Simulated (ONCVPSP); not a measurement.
**Magnesium: generating and testing an ONCV potential**

Aim: build the potential from the settings below, then test how well it stands in for the atom: other configurations, scattering, ghost states and the plane-wave cutoff that it needs.

Method: ONCVPSP 4.0.1.1 (patched build), PBE, scalar-relativistic.

### 1 The atom and the settings

The settings as typed:

```json
{
  "element": "magnesium (Mg, Z = 12)",
  "type": "optimised norm-conserving Vanderbilt (ONCV)",
  "frozen core": "[He]",
  "valence charge": "10",
  "reference configuration": "2s2 2p6 3s2",
  "partial waves": "2s+3s: rc 1.20 bohr, ncon 4, nbas 7, qcut 12.4 1/bohr, 2 projectors; 2p: rc 0.95 bohr, ncon 4, nbas 9, qcut 16.8 1/bohr, 2 projectors, debl 2 Ha; d scattering state at 0.35 Ha: rc 0.95 bohr, ncon 4, nbas 7, qcut 8.8 1/bohr, 2 projectors, debl 2.8 Ha",
  "local potential": "polynomial inside 0.80 bohr (lpopt 5, dvloc0 0 Ha)",
  "core correction": "polynomial model core, fcfact 0.7"
}
```

An earlier all-electron run gives the scale for the radii.

All-electron outer shells of the reference configuration (PBE, scalar-relativistic, ld1.x):

```csv
shell,level (eV),outermost node (bohr),outermost maximum (bohr)
1s,-1259.65,–,0.09
2s,-79.85,0.18,0.54
2p,-46.61,–,0.48
3s,-4.70,0.90,2.56
3p,-1.33,0.96,3.46
```

### 2 Generation

File Mg.dat:

```
# ATOM AND REFERENCE CONFIGURATION
# atsym  z   nc   nv     iexc    psfile
  Mg 12.00    1    3        4      upf
#
#   n    l    f
    1    0    2.00
    2    0    2.00
    2    1    6.00
    3    0    2.00
#
# PSEUDOPOTENTIAL AND OPTIMIZATION
# lmax
    2
#
#   l,   rc,      ep,       ncon, nbas, qcut
    0    1.20    0.00    4    7   12.40
    1    0.95    0.00    4    9   16.80
    2    0.95    0.35    4    7    8.80
#
# LOCAL POTENTIAL
# lloc, lpopt,  rc(5),   dvloc0
    4    5    0.80    0.00
#
# VANDERBILT-KLEINMAN-BYLANDER PROJECTORs
# l, nproj, debl
    0    2    2.00
    1    2    2.00
    2    2    2.80
#
# MODEL CORE CHARGE
# icmod, fcfact, rcfact
    1    0.70    0.00
#
# LOG DERIVATIVE ANALYSIS
# epsh1, epsh2, depsh
   -4.00    5.00    0.02
#
# OUTPUT GRID
# rlmax, drl
    6.00    0.01
#
# TEST CONFIGURATIONS
# ncnf
    4
# nvcnf
#   n    l    f
    3
    2    0    2.00
    2    1    6.00
    3    0    1.00
#
    3
    2    0    2.00
    2    1    6.00
    3    0    0.00
#
    3
    2    0    2.00
    2    1    6.00
    3    0    1.50
#
    4
    2    0    2.00
    2    1    6.00
    3    0    1.00
    3    1    1.00
#
```

Started as:

```
oncvpsp.x < Mg.dat > Mg.out
```

What the program wrote to Mg.out (without the consistency checks and plot data):

```text
ONCVPSP  (Optimized Norm-Conservinng Vanderbilt PSeudopotential)
scalar-relativistic version 4.0.1.1, modified

#   n    l    f        energy (Ha)
    1    0    2.00    -4.6291303E+01
    2    0    2.00    -2.9342667E+00
    2    1    6.00    -1.7130252E+00
    3    0    2.00    -1.7292380E-01

Reference configufation results
  iterations    25
  all-electron total energy (Ha)   -2.00279817D+02

Begin loop to  construct optimized pseudo wave functions
and semi-local pseudopoentials for all angular momenta

Calculating optimized projector #   1

 for l=   0

    Fraction of norm inside rc  0.931520
    Optimizing pswf for qcut=  12.39 a_B^-1,  ecut=  76.74 Ha
    Residual kinetic energy error=  2.17D-08 Ha

    Energy error per electron        Cutoff
         Ha          eV             Ha
         0.01000     0.27211       15.27
         0.00100     0.02721       20.34
         0.00010     0.00272       39.47
         0.00001     0.00027       51.73

Calculating optimized projector #   2

 for l=   0

    Fraction of norm inside rc  0.027593
    Optimizing pswf for qcut=  12.39 a_B^-1,  ecut=  76.74 Ha
    Residual kinetic energy error=  6.10D-09 Ha

    Energy error per electron        Cutoff
         Ha          eV             Ha
         0.01000     0.27211        9.37
         0.00100     0.02721       14.57
         0.00010     0.00272       27.84
         0.00001     0.00027       46.55

   Wellstate for l =  1  n =  3
     eigenvalue =   0.2870
     asymptotic potential =   0.7870
     half-point radius =  3.1672

Calculating optimized projector #   1

 for l=   1

    Fraction of norm inside rc  0.800354
    Optimizing pswf for qcut=  16.79 a_B^-1,  ecut= 140.89 Ha
    Residual kinetic energy error=  6.37D-08 Ha

    Energy error per electron        Cutoff
         Ha          eV             Ha
         0.01000     0.27211       74.72
         0.00100     0.02721       93.36
         0.00010     0.00272      107.96
         0.00001     0.00027      120.08

Calculating optimized projector #   2

 for l=   1

    Fraction of norm inside rc  0.048821
    Optimizing pswf for qcut=  16.79 a_B^-1,  ecut= 140.89 Ha
    Residual kinetic energy error=  2.44D-08 Ha

    Energy error per electron        Cutoff
         Ha          eV             Ha
         0.01000     0.27211       57.29
         0.00100     0.02721       80.20
         0.00010     0.00272       98.55
         0.00001     0.00027      114.39

   Wellstate for l =  2  n =  3
     eigenvalue =   0.3500
     asymptotic potential =   0.8500
     half-point radius =  5.0342

   Wellstate for l =  2  n =  4
     eigenvalue =   3.1500
     asymptotic potential =   3.6500
     half-point radius =  2.3652

Calculating optimized projector #   1

 for l=   2

    Fraction of norm inside rc  0.004556
    Optimizing pswf for qcut=   8.79 a_B^-1,  ecut=  38.62 Ha
    Residual kinetic energy error=  2.77D-05 Ha

    Energy error per electron        Cutoff
         Ha          eV             Ha
         0.01000     0.27211        4.62
         0.00100     0.02721       14.90
         0.00010     0.00272       30.28
         0.00001     0.00027       56.88

Calculating optimized projector #   2

 for l=   2

    Fraction of norm inside rc  0.091209
    Optimizing pswf for qcut=   8.79 a_B^-1,  ecut=  38.62 Ha
    Residual kinetic energy error=  1.59D-03 Ha

    Energy error per electron        Cutoff
         Ha          eV             Ha
         0.01000     0.27211       26.50
         0.00100     0.02721       41.31
         0.00010     0.00272       78.60
         0.00001     0.00027      170.25

Construct Vanderbilt / Kleinmman-Bylander projectors

B matrix Hermiticity error, ll=   0
   1   2    1.5114E-04

  Orthonormal projector coefficients  7.1553E+00  1.1263E+00

B matrix Hermiticity error, ll=   1
   1   2    1.5134E-04

  Orthonormal projector coefficients -1.3619E+01 -3.1328E+00

B matrix Hermiticity error, ll=   2
   1   2    1.4517E-05

  Orthonormal projector coefficients -2.0182E+01 -1.8734E+00

Model core correction analysis
  based on d2Exc/dn_idn_j

d2excae - all-electron derivatives

   -6.846720D-02   -6.081162D-02   -2.028678D-03
   -6.081233D-02   -6.321744D-02   -1.921346D-03
   -2.027788D-03   -1.920449D-03   -9.462811D-05

d2excps - pseudofunction derivatives with no core correction

   -6.917545D-02   -6.400977D-02   -2.158158D-03
   -6.401072D-02   -6.486269D-02   -2.025833D-03
   -2.157195D-03   -2.024898D-03   -1.031149D-04

rms 2nd derivative error    1.623500E-03

Polynomial model core charge

d2excps - pseudofunction derivatives with core correction

   -6.321895D-02   -6.289492D-02   -1.846202D-03
   -6.289430D-02   -6.455240D-02   -1.961650D-03
   -1.845200D-03   -1.960706D-03   -8.687950D-05

rms 2nd derivative error    2.056722E-03

Pseudoatom total energy  -63.181484

Diagnostic tests using Vanderbilt-Kleinman-Bylander pseudopotentials
  1 or more projectors used as specified by nproj input data

   l    rcore       rmatch      e in        delta e   norm test  slope test

   0   1.2037094   1.2402566  -2.9342667   0.0000045   1.0001217   1.0001139
   0   1.2037094   1.2402566  -0.1729238   0.0000030   1.0000348   1.0000281

   1   0.9532359   0.9821782  -1.7130252  -0.0000210   1.0001127   1.0001383
   1   0.9532359   0.9821782   0.2869748  -0.0000030   1.0002358   1.0002358

   2   0.9532359   0.9821782   0.3500000   0.0000439   1.0000906   1.0000906
   2   0.9532359   0.9821782   3.1500000   0.0000977   1.0001653   1.0001653

 Testing for bound ghosts
   n   l    E NL Schr. Eq   E Basis Diag.   E Cutoff

   1   0       -2.934262       -2.934247    130.73
   2   0       -0.172921        0.080049    130.73

   2   1       -1.713046       -1.710977    434.81

 Testing for highly-localized positive-energy ghosts
       l    <radius>/rc     E Basis Diag.   E Cutoff

Test configuration 0

   n   l     f        eae           eps        diff
   1   0  2.0000  -46.29130288
   2   0  2.0000   -2.93426666   -2.93426217    4.49D-06
   2   1  6.0000   -1.71302518   -1.71304622   -2.10D-05
   3   0  2.0000   -0.17292380   -0.17292079    3.01D-06

    Total energies and differences
      AE_ref= -2.00279817D+02  AE_tst= -2.00279817D+02  dif=  0.00D+00
      PS_ref= -6.31814843D+01  PS_tst= -6.31814843D+01  dif=  9.24D-14
      PSP excitation error= -9.24D-14

Test configuration 1

   n   l     f        eae           eps        diff
   1   0  2.0000  -46.63013699
   2   0  2.0000   -3.26756754   -3.26787487   -3.07D-04
   2   1  6.0000   -2.04605563   -2.04621832   -1.63D-04
   3   0  1.0000   -0.41813532   -0.41814299   -7.67D-06

    Total energies and differences
      AE_ref= -2.00279817D+02  AE_tst= -1.99987287D+02  dif=  2.93D-01
      PS_ref= -6.31814843D+01  PS_tst= -6.28889472D+01  dif=  2.93D-01
      PSP excitation error= -7.27D-06

Test configuration 2

   n   l     f        eae           eps        diff
   1   0  2.0000  -47.04686345
   2   0  2.0000   -3.67376858   -3.67470149   -9.33D-04
   2   1  6.0000   -2.45137639   -2.45191062   -5.34D-04

    Total energies and differences
      AE_ref= -2.00279817D+02  AE_tst= -1.99435128D+02  dif=  8.45D-01
      PS_ref= -6.31814843D+01  PS_tst= -6.23367524D+01  dif=  8.45D-01
      PSP excitation error= -4.33D-05

Test configuration 3

   n   l     f        eae           eps        diff
   1   0  2.0000  -46.45005748
   2   0  2.0000   -3.09087706   -3.09099227   -1.15D-04
   2   1  6.0000   -1.86953323   -1.86960639   -7.32D-05
   3   0  1.5000   -0.29104377   -0.29104323    5.44D-07

    Total energies and differences
      AE_ref= -2.00279817D+02  AE_tst= -2.00164272D+02  dif=  1.16D-01
      PS_ref= -6.31814843D+01  PS_tst= -6.30659381D+01  dif=  1.16D-01
      PSP excitation error= -1.76D-06

Test configuration 4

   n   l     f        eae           eps        diff
   1   0  2.0000  -46.36912626
   2   0  2.0000   -3.01051320   -3.01076958   -2.56D-04
   2   1  6.0000   -1.78881336   -1.78916461   -3.51D-04
   3   0  1.0000   -0.20841368   -0.20841443   -7.49D-07
   3   1  1.0000   -0.07609841   -0.07609915   -7.31D-07

    Total energies and differences
      AE_ref= -2.00279817D+02  AE_tst= -2.00151513D+02  dif=  1.28D-01
      PS_ref= -6.31814843D+01  PS_tst= -6.30531783D+01  dif=  1.28D-01
      PSP excitation error= -2.14D-06
```

Wall time 2.8 s (1 thread of Intel Xeon 6975P-C, shared host).

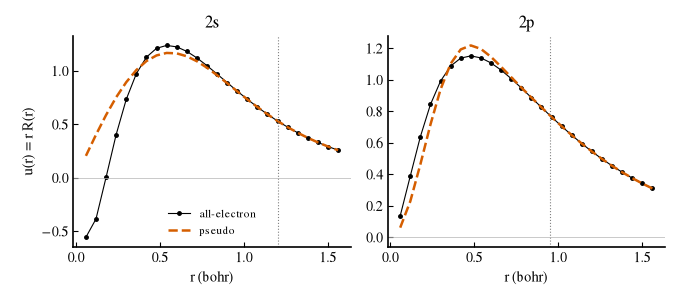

Bound waves of the atom and their pseudo partners (2s, 2p), with the matching radii dotted. The curves join 26 sampled radii.

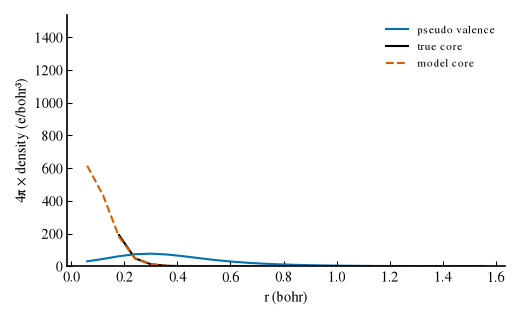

Valence density, true core and model core. The true core is left out near the nucleus, where the program caps it.

### 3 The configuration tests of the same run

The tests as a table, with energies relative to 2s2 2p6 3s2.

| valence configuration | charge | ΔE all-electron (eV) | error AE − PS (meV) |
| --- | --- | --- | --- |
| 2s2 2p6 3s1 | +1 | 7.960 | -0.2 |
| 2s2 2p6 3s0 | +2 | 22.985 | -1.2 |
| 2s2 2p6 3s1.5 | +0.5 | 3.144 | 0.0 |
| 2s2 2p6 3s1 3p1 | 0 | 3.491 | -0.1 |

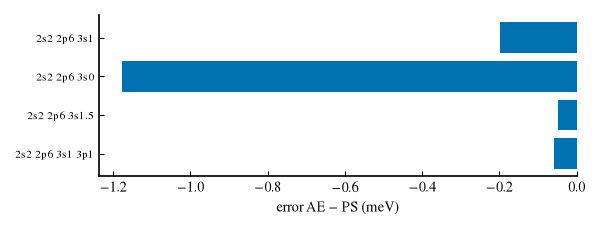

Error of the potential in each test configuration.

### 4 Scattering by logarithmic derivatives

Taken from the files of the generation run. The phase is arctan(r·R′/R) of the radial function R, unwrapped, with energies in Ha. A pole is an energy at which the radial function vanishes at the test radius. The pseudo phase is shifted by a multiple of π to meet the all-electron one at the reference energy. Levels narrower than the energy grid can be missing from the poles. The last column is the largest difference on the grid between −0.5 and +0.5 Ha.

| channel | radius (bohr) | reference (Ha) | poles AE | poles PS | window around the reference with phases within 0.05 rad (Ha) | largest difference near zero (rad) |
| --- | --- | --- | --- | --- | --- | --- |
| s | 1.22 | -0.17 | -2.29 | -2.29 | the whole range | 0.000 |
| p | 0.96 | -1.71 | -0.10 | -0.10 | the whole range | 0.000 |
| d | 0.96 | 0.35 | none | none | the whole range | 0.000 |

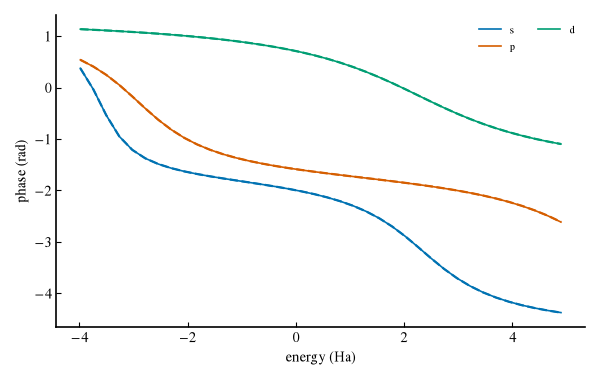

All-electron (solid) and pseudo (dashed) phases against energy.

### 5 Convergence and ghost test

Read off the output, the cutoffs (Ha) at which the residual kinetic energy of the hardest occupied pseudo-wave falls to 1 and 0.1 mHa per electron: 93 Ha and 108 Ha.

The program's own ghost test: no bound ghost flagged; no localised positive-energy state flagged.

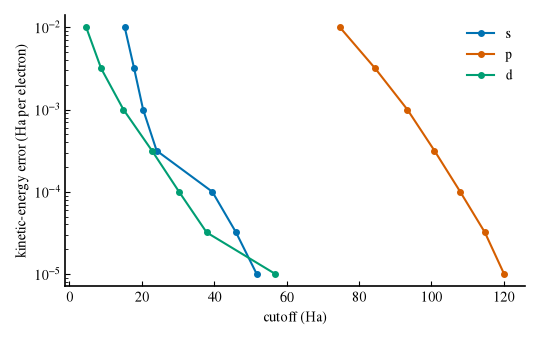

Convergence profile of the first projector's wave in each channel.

### 6 What came out

| quantity | value |
| --- | --- |
| cutoffs for 1 and 0.1 mHa per electron, occupied waves | 93 Ha and 108 Ha |
| bound ghosts | none found |
| GHOST(+) flags | none at low energy |
| largest test error (AE − PS) | -1.2 meV, for 2s2 2p6 3s0 |
| largest phase difference near zero energy, channels read | 0.000 rad |
| rms error of d²Exc/dn², without and with the model core | 1.62 and 2.06 mHa |

In words: By total energies transferability is very good: the largest error is 1.2 meV on 23.0 eV, for 2s2 2p6 3s0. It counts as very hard, with 93 Ha needed at the looser tolerance. At the looser tolerance the 2p wave is the slowest; 2s needs 20 Ha. It is free of bound ghosts as far as tested. Near zero energy the phases of the channels with partial waves agree within 0.001 rad.
